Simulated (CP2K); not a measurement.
**CH4N (methyl amino radical) at UPBE/def2-TZVP**

What is the energy change on altering one bond length of CH4N (methyl amino radical) at UPBE/def2-TZVP? 

Program for the calculation: CP2K 2026.2.

1 further run of the same task is left out (set aside as unsound or not needed).

### 1 The structure to begin with

CH4N: 6 atoms, total charge 0, spin state doublet. As SMILES, `C[NH]`. The coordinates come from a PBE0-D4/def2-TZVP relaxation.

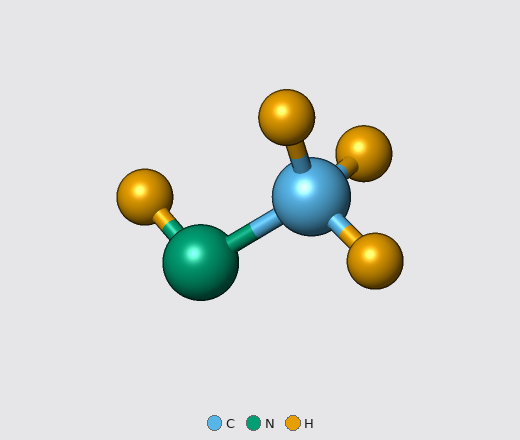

Viewed from a chosen angle; carbon blue, nitrogen teal, hydrogen amber.

### 2 A single-point energy at UPBE/def2-TZVP

File gas.inp:

```
&GLOBAL
 PROJECT_NAME gas
 RUN_TYPE ENERGY
 PRINT_LEVEL MEDIUM
&END
&FORCE_EVAL
 METHOD QS
 &DFT
  BASIS_SET_FILE_NAME ./def2_tzvp.basis
  POTENTIAL_FILE_NAME POTENTIAL
  MULTIPLICITY 2
  UKS T
  ! Quickstep
  &QS
   METHOD GAPW
   EPS_DEFAULT 1.0E-10
  &END
  &MGRID
   CUTOFF 280
   REL_CUTOFF 50
   NGRIDS 4
  &END
  ! cluster boundary conditions
  &POISSON
   PERIODIC NONE
   POISSON_SOLVER MULTIPOLE
  &END
  ! SCF settings
  &SCF
   SCF_GUESS ATOMIC
   EPS_SCF 1.0E-06
   MAX_SCF 40
   &OT
    MINIMIZER DIIS
    PRECONDITIONER FULL_ALL
   &END
   &OUTER_SCF
    EPS_SCF 1.0E-06
    MAX_SCF 5
   &END
  &END
  &XC
   &XC_FUNCTIONAL
    &GGA_X_PBE
    &END
    &GGA_C_PBE
    &END
   &END
  &END
  &PRINT
   &MOMENTS
    PERIODIC F
    REFERENCE COM
    MAX_MOMENT 1
   &END
   &MO_CUBES
    NLUMO 1
    NHOMO -1
    WRITE_CUBE F
   &END
   &LOWDIN ON
   &END
   &HIRSHFELD OFF
   &END
  &END
 &END
 &SUBSYS
  &CELL
   ABC 8.7 9.4 9.1
   PERIODIC NONE
  &END
  &COORD
   C     -0.068100    -0.273300    -0.237300
   N     -0.284200     0.423100     0.992400
   H     -0.267300     0.373500    -1.106000
   H     -0.712900    -1.151300    -0.303700
   H      0.978900    -0.597100    -0.342200
   H      0.353600     1.225100     0.996700
  &END
  &TOPOLOGY
   &CENTER_COORDINATES
   &END
  &END
  &KIND C
   BASIS_SET def2-TZVP
   POTENTIAL ALL
   LEBEDEV_GRID 194
   RADIAL_GRID 100
  &END
  &KIND N
   BASIS_SET def2-TZVP
   POTENTIAL ALL
   LEBEDEV_GRID 194
   RADIAL_GRID 100
  &END
  &KIND H
   BASIS_SET def2-TZVP
   POTENTIAL ALL
   LEBEDEV_GRID 194
   RADIAL_GRID 100
  &END
 &END
&END
```

Run with:

```console
OMP_NUM_THREADS=1 cp2k.psmp -i gas.inp -o gas.out
```

The program printed, cut to the lines that bear on the results:

```text
CP2K| version string:                                       CP2K version 2026.2
[...]
 GLOBAL| Method name                                                        CP2K
[...]
 GLOBAL| Run type                                                         ENERGY
[...]
 DFT| Spin unrestricted (spin-polarized) Kohn-Sham calculation               UKS
 DFT| Multiplicity                                                             2
[...]
 DFT| Charge                                                                   0
[...]
 FUNCTIONAL| GGA_X_PBE:
[...]
 FUNCTIONAL| GGA_C_PBE:
[...]
 QS| Method:                                                                GAPW
[...]
 QS| Density cutoff [a.u.]:                                                140.0
[...]
 QS| Relative density cutoff [a.u.]:                                        25.0
[...]
                             - Atoms:                                          6
[...]
                             - Spherical basis functions:                     86
[...]
 Number of electrons:                                                          9
[...]
     1 OT DIIS     0.15E+00    0.9     0.18507930       -84.8188387596 -8.48E+01
[...]
    10 OT DIIS     0.15E+00    0.9     0.00000088       -95.1010204831 -2.87E-09
  *** SCF run converged in    10 steps ***
[...]
  Overlap energy of the core charge distribution:               0.00000233433650
  Self energy of the core charge distribution:                -82.55421919771338
  Core Hamiltonian energy:                                    -12.65164531149760
  Hartree energy:                                              30.39082617251701
  Exchange-correlation energy:                                 -5.83384948861420
[...]
                     Mulliken Population Analysis
 #  Atom  Element  Kind  Atomic population (alpha,beta) Net charge  Spin moment
       1     C        1         3.116880     3.161055    -0.277935    -0.044175
       2     N        2         4.127711     3.183805    -0.311516     0.943907
       3     H        3         0.466791     0.402002     0.131207     0.064789
       4     H        3         0.432886     0.434535     0.132579    -0.001648
       5     H        3         0.466554     0.403818     0.129628     0.062735
       6     H        3         0.389178     0.414784     0.196038    -0.025607
 # Total charge and spin        9.000000     8.000000    -0.000000     1.000000
[...]
  Dipole moment [Debye]
    X=  0.1218866E+01 Y=  0.2863942E+00 Z= -0.1583734E+01  Total=      2.0188781
[...]
 WARNING : did not converge in ot_eigensolver
 number of iterations          299  exceeded maximum
 current gradient / target gradient   6.6118854583383359E-004  /    1.0000000000000001E-005
[...]
 WARNING : did not converge in ot_eigensolver
 number of iterations          299  exceeded maximum
 current gradient / target gradient   2.2183547085682770E-005  /    1.0000000000000001E-005
[...]
 HOMO - LUMO gap [eV] :    2.469767
 ENERGY| Total FORCE_EVAL ( QS ) energy [hartree]            -95.101020483072489
[...]
```

Run time: 49 s. Hardware: 1 thread of AMD EPYC 9R45 (Zen 5), shared host; peak memory 0.6 GiB.

### 3 The distorted shape at the same level

File molecule.inp:

```
&GLOBAL
    PROJECT_NAME molecule
    RUN_TYPE ENERGY
    PRINT_LEVEL MEDIUM
&END

&FORCE_EVAL
    METHOD Quickstep
    &DFT
        BASIS_SET_FILE_NAME ./def2_tzvp.basis
        POTENTIAL_FILE_NAME POTENTIAL
        CHARGE 0
        MULTIPLICITY 2
        UNRESTRICTED_KOHN_SHAM T
        # Quickstep
        &QS
            METHOD GAPW
            EPS_DEFAULT 1.0E-10
        &END
        # real-space grids
        &MGRID
            CUTOFF 280
            REL_CUTOFF 50
            NGRIDS 4
        &END
        &POISSON
            PERIODIC NONE
            POISSON_SOLVER MULTIPOLE
        &END
        # self-consistent field
        &SCF
            SCF_GUESS ATOMIC
            EPS_SCF 1.0E-06
            MAX_SCF 40
            &OT ON
                MINIMIZER DIIS
                PRECONDITIONER FULL_ALL
            &END
            &OUTER_SCF
                EPS_SCF 1.0E-06
                MAX_SCF 5
            &END
        &END
        &XC
            &XC_FUNCTIONAL
                &GGA_X_PBE
                &END
                &GGA_C_PBE
                &END
            &END
        &END
        # extra output
        &PRINT
            &MOMENTS
                PERIODIC F
                REFERENCE COM
                MAX_MOMENT 1
            &END
            &MO_CUBES
                NLUMO 1
                NHOMO -1
                WRITE_CUBE F
            &END
            &LOWDIN ON
            &END
            &HIRSHFELD OFF
            &END
        &END
    &END
    &SUBSYS
        # vacuum box
        &CELL
            ABC [angstrom] 8.7 9.4 9.8
            PERIODIC NONE
        &END
        &COORD
            UNIT bohr
            C      0.1724621    -1.4943009     0.8648766
            N     -0.2359077    -0.1782957     3.1886728
            H     -0.5051238     0.7058127    -2.0900371
            H     -1.0460333    -3.1534805     0.7393988
            H      2.1510053    -2.1061943     0.6666444
            H      0.9693596     1.3372647     3.1967987
        &END
        &TOPOLOGY
            &CENTER_COORDINATES
            &END
        &END
        &KIND C
            BASIS_SET def2-TZVP
            POTENTIAL ALL
            LEBEDEV_GRID 194
            RADIAL_GRID 100
        &END
        &KIND N
            BASIS_SET def2-TZVP
            POTENTIAL ALL
            LEBEDEV_GRID 194
            RADIAL_GRID 100
        &END
        &KIND H
            BASIS_SET def2-TZVP
            POTENTIAL ALL
            LEBEDEV_GRID 194
            RADIAL_GRID 100
        &END
    &END
&END
```

Run with:

```console
OMP_NUM_THREADS=1 cp2k.psmp -i molecule.inp -o molecule.out
```

The program printed, cut to the lines that bear on the results:

```text
CP2K| version string:                                       CP2K version 2026.2
[...]
 GLOBAL| Method name                                                        CP2K
[...]
 GLOBAL| Run type                                                         ENERGY
[...]
 DFT| Spin unrestricted (spin-polarized) Kohn-Sham calculation               UKS
 DFT| Multiplicity                                                             2
[...]
 DFT| Charge                                                                   0
[...]
 FUNCTIONAL| GGA_X_PBE:
[...]
 FUNCTIONAL| GGA_C_PBE:
[...]
 QS| Method:                                                                GAPW
[...]
 QS| Density cutoff [a.u.]:                                                140.0
[...]
 QS| Relative density cutoff [a.u.]:                                        25.0
[...]
                             - Atoms:                                          6
[...]
                             - Spherical basis functions:                     86
[...]
 Number of electrons:                                                          9
[...]
     1 OT DIIS     0.15E+00    0.9     0.15744382       -86.7232190247 -8.67E+01
[...]
    16 OT DIIS     0.15E+00    0.9     0.00000080       -95.0087380313 -9.29E-10
  *** SCF run converged in    16 steps ***
[...]
  Overlap energy of the core charge distribution:               0.00000167839498
  Self energy of the core charge distribution:                -82.55421919771338
  Core Hamiltonian energy:                                    -13.03194390835478
  Hartree energy:                                              30.74088808892527
  Exchange-correlation energy:                                 -5.67298394618728
[...]
  Dipole moment [Debye]
    X=  0.1402384E+01 Y= -0.1653010E+00 Z= -0.8334160E+00  Total=      1.6396916
[...]
 WARNING : did not converge in ot_eigensolver
 number of iterations          299  exceeded maximum
 current gradient / target gradient   1.8407573971002122E-004  /    1.0000000000000001E-005
[...]
 WARNING : did not converge in ot_eigensolver
 number of iterations          299  exceeded maximum
 current gradient / target gradient   2.4417106629358108E-005  /    1.0000000000000001E-005
[...]
 HOMO - LUMO gap [eV] :    1.981809
 ENERGY| Total FORCE_EVAL ( QS ) energy [hartree]            -95.008738031343384
[...]
```

Wall time 54 s (1 thread of AMD EPYC 9R45 (Zen 5), shared host); peak memory 0.62 GiB.

### 4 Results

Level: UPBE/def2-TZVP.

```
                                                         quantity         value
                                        first shape: total energy  -95.10102 Eh
                                       first shape: dipole moment        2.02 D
                  first shape: HOMO energy (highest over α and β)      -6.07 eV
                   first shape: LUMO energy (lowest over α and β)      -3.65 eV
                                                first shape: ⟨S²⟩         0.753
                                    distorted shape: total energy  -95.00874 Eh
                                   distorted shape: dipole moment        1.64 D
              distorted shape: HOMO energy (highest over α and β)      -6.27 eV
               distorted shape: LUMO energy (lowest over α and β)      -4.29 eV
                                            distorted shape: ⟨S²⟩         0.813
energy change with the C1–H3 bond stretched from 1.101 to 1.982 Å      2.511 eV
```

In words: With the C1–H3 bond stretched from 1.101 to 1.982 Å the energy rises by 2.51 eV (242 kJ/mol). The first shape isn't relaxed at this level, so the change isn't measured from a minimum.
